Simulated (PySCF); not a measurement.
# Run report: Np⁵⁶⁺, atomic calculation

Np⁵⁶⁺, configuration 1s2 2s2 2p6 3s2 3p6 3d10 4s2 4p6 4d1, multiplicity 2. Computed at this level: unrestricted HF, even-tempered 18s14p8d4f3g, spin-free X2C-1e, Gaussian nucleus (PySCF).

**Input file**
```python
from pyscf import gto, scf, dft, mp, cc
mol = gto.M(atom="Np 0 0 0", charge=56, spin=1, symmetry="D2h",
            basis=gto.etbs([(0, 18, 8, 2.5), (1, 14, 10, 2.5), (2, 8, 10, 2.5), (3, 4, 42, 2.7), (4, 3, 63, 2.7)]),
            nucmod="G")
mf = scf.UHF(mol).sfx2c1e()
mf.irrep_nelec = {'Ag': (6, 6), 'B1g': (2, 1), 'B2g': (1, 1), 'B3g': (1, 1), 'B1u': (3, 3), 'B2u': (3, 3), 'B3u': (3, 3)}
mf.kernel()
```

The script is an equivalent of what the driver set up; the driver started from orbitals of its own, so the log can be shorter than this script's would be, and it computed the properties (radii, ⟨L²⟩, response) afterwards. It held the occupations shell by shell, which the script's counts by irreducible representation don't always enforce.

**The program's output (extracts)**
```
damping factor = 0
level_shift factor = 0
DIIS = <class 'pyscf.scf.diis.CDIIS'>
diis_start_cycle = 1
diis_space = 10
diis_damp = 0
SCF conv_tol = 1e-09
SCF conv_tol_grad = None
number electrons alpha = 19  beta = 18
cycle= 1 E= -26327.0206103458  delta_E= -0.00597  |g|= 0.0439  |ddm|= 0.0269
cycle= 2 E= -26327.0206526461  delta_E= -4.23e-05  |g|= 0.00428  |ddm|= 0.00239
cycle= 3 E= -26327.0206531393  delta_E= -4.93e-07  |g|= 0.000148  |ddm|= 0.000307
cycle= 4 E= -26327.0206531399  delta_E= -5.93e-10  |g|= 1.05e-05  |ddm|= 1.22e-05
converged SCF energy = -26327.0206531399  <S^2> = 0.75018732  2S+1 = 2.0001873
```

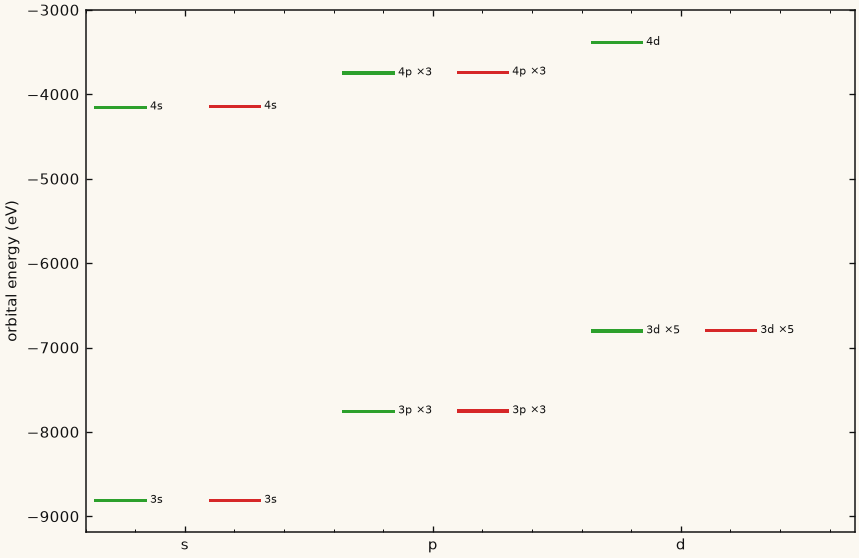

Figure 1. Orbital energies of the mean field, from the top down to −8807 eV, by angular momentum, α spin at the left of each column and β at the right; ×n counts the orbitals under one label. The highest filled orbital is 4d α at −3377 eV, the lowest empty one d α at −3302 eV.

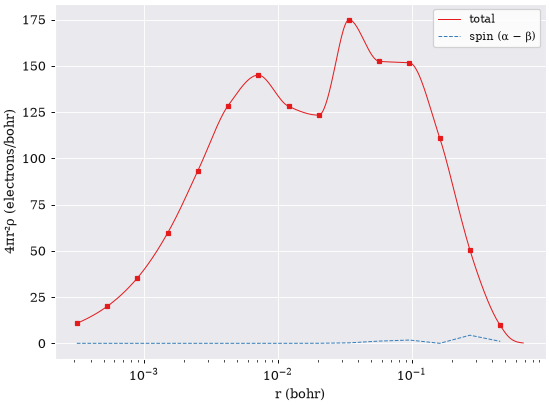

Figure 2. Spherically averaged radial density 4πr²ρ of the mean field and its spin part; markers are the stored points, which are sparse, and the line is a monotone interpolation between them. The largest stored value is 175 electrons/bohr at r = 0.034 bohr. Root-mean-square radii of the shells: 3d 0.144, 3s 0.153, 3p 0.157, 4s 0.308, 4d 0.322, 4p 0.325 bohr.

**Key numbers**

- outcome: converged
- total energy: −26327.0207 hartree
- ⟨S²⟩: 0.750
- ⟨L²⟩: 6.00
- static polarisability: 0.0142 bohr³
- C₆ of the like pair: 0.00282 hartree bohr⁶
- SCF iterations: 4
- hardware: 1 CPU thread, shared host
- CPU time: 96 s (integrals apart)

**Remarks**

Radii and densities are those of the two-component orbitals, without the picture-change correction, so the innermost s shells come out slightly too small (about 1 % for 1s near Z = 40, more for heavier atoms).
